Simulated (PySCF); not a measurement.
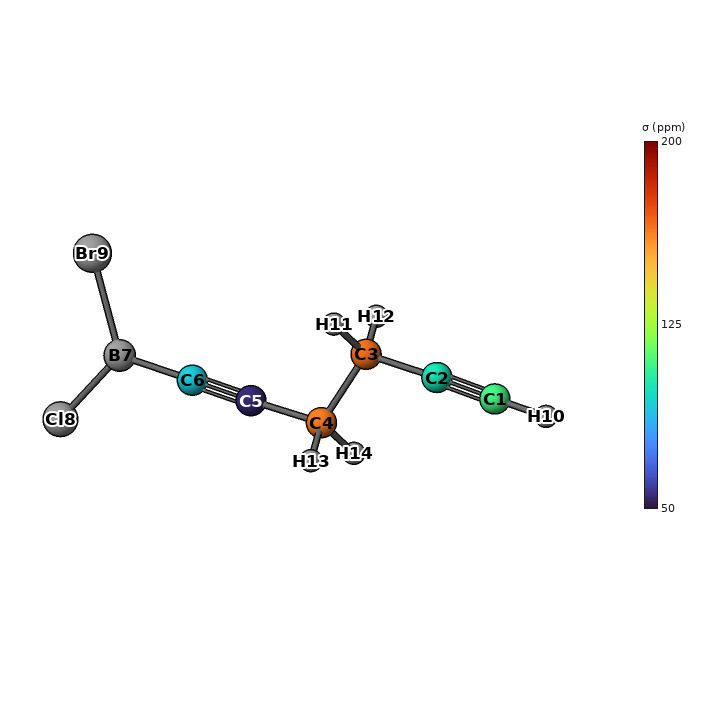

Atoms are coloured by their isotropic NMR shieldings (C only, the others grey). The computed structure is the end point of a GFN2-xTB optimisation. No frequency run is at hand to confirm it as a minimum. Level of theory: GIAO PBE0/pcSseg-1 NMR shielding, non-relativistic, gas phase (PySCF 2.14.0).

### Which C atom is the most shielded (lowest chemical shift)?

C3 (165.2 ppm).

### Which C atom is the least shielded (highest chemical shift)?

C5 (55.4 ppm).

### How wide is the range of C shifts?

109.8 ppm.

List the isotropic NMR shieldings of the C atoms.

```json
{"atom": "C1", "σ (ppm)": "109.7"}
{"atom": "C2", "σ (ppm)": "100.3"}
{"atom": "C3", "σ (ppm)": "165.2"}
{"atom": "C4", "σ (ppm)": "162.6"}
{"atom": "C5", "σ (ppm)": "55.4"}
{"atom": "C6", "σ (ppm)": "91.9"}
```

The geometry is semi-empirical. Around B, Br such bond lengths and angles can be off by a tenth of an ångström or more and by several degrees, and values that hang on the shape move with them.

Timing: the PBE0/pcSseg-1 NMR shielding run behind this (14 atoms in its input) took 88 s (wall time) on one thread of Arm Neoverse N1, with a peak memory of 1 GiB. The host was shared, so the time is rough.
